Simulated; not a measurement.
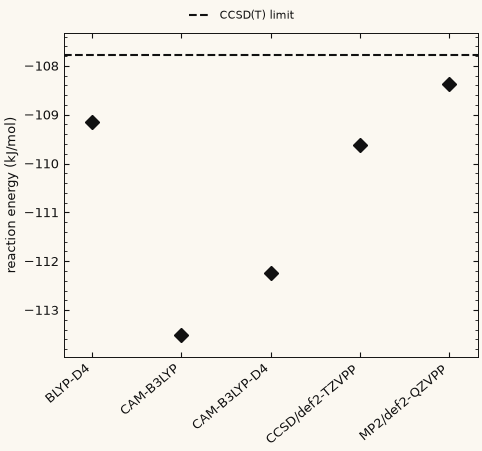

Electronic reaction energy of C₃H₉BO (CC(C)BO) + AlNH₄ ([NH2][AlH2]) → AlBNH₅O (OB[NH][AlH2]) + C₃H₈ (CCC) (SMILES in brackets) at several levels (functionals in def2-TZVPP unless a basis is named), isolated molecules at PBE0-D4 triple-zeta geometries, minima by their frequencies, no zero-point or thermal terms. The line is frozen-core CCSD(T) at the basis limit (MP2 extrapolated from triple and quadruple zeta, plus CCSD(T) less MP2 in a smaller set). No dispersion term is added to CAM-B3LYP. The distance of CCSD/def2-TZVPP and MP2/def2-QZVPP to the limit includes basis error.

**What range do the values span, the line included?**

From −113.5 kJ/mol (CAM-B3LYP) to −107.8 kJ/mol (CCSD(T) limit).

**What do zero-point energy and temperature add?**

Zero-point change 5.0 kJ/mol; at 298.15 K and 1 bar the CCSD(T) limit plus thermal terms gives an enthalpy of reaction of −104.4 and a free energy of −101.4 kJ/mol (harmonic PBE0-D4 modes, ideal gas).

Caveats: one conformer of each flexible molecule.
